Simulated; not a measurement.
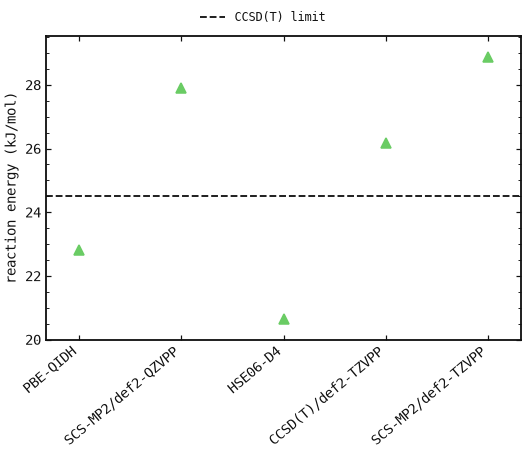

Electronic reaction energy of ZrH₄SO₃ ([OH][Zr]([OH])([OH])[SH]) + H₂S (S) → ZrH₄S₂O₂ ([OH][Zr]([OH])([SH])[SH]) + H₂O (O) (SMILES in brackets) at several levels (functionals in def2-TZVPP unless a basis is named), isolated molecules at PBE0-D4 triple-zeta geometries, minima by their frequencies, no zero-point or thermal terms. The line is frozen-core CCSD(T) at the basis limit (MP2 extrapolated from triple and quadruple zeta, plus CCSD(T) less MP2 in a smaller set). PBE-QIDH holds a correlation term that converges slowly with the basis, so part of the distance to the limit is basis error. No dispersion term is added to PBE-QIDH. The distance of SCS-MP2/def2-QZVPP, CCSD(T)/def2-TZVPP and SCS-MP2/def2-TZVPP to the limit includes basis error. Core potentials past Kr.

Question: Which level comes closest to the line (CCSD(T) limit), and which misses most?

Answer: Closest CCSD(T)/def2-TZVPP (26.2 kJ/mol) and PBE-QIDH (22.8 kJ/mol), against 24.5 kJ/mol; farthest SCS-MP2/def2-TZVPP (28.9 kJ/mol).

Question: Give the values.

Answer:
```csv
level,kJ/mol,less CCSD(T) limit
PBE-QIDH,22.8,−1.7
SCS-MP2/def2-QZVPP,27.9,3.4
HSE06-D4,20.7,−3.8
CCSD(T)/def2-TZVPP,26.2,1.7
SCS-MP2/def2-TZVPP,28.9,4.4
CCSD(T) limit,24.5,0.0
```

Note: outer-core shells are correlated without core-valence functions, which makes the correlated values less sure.
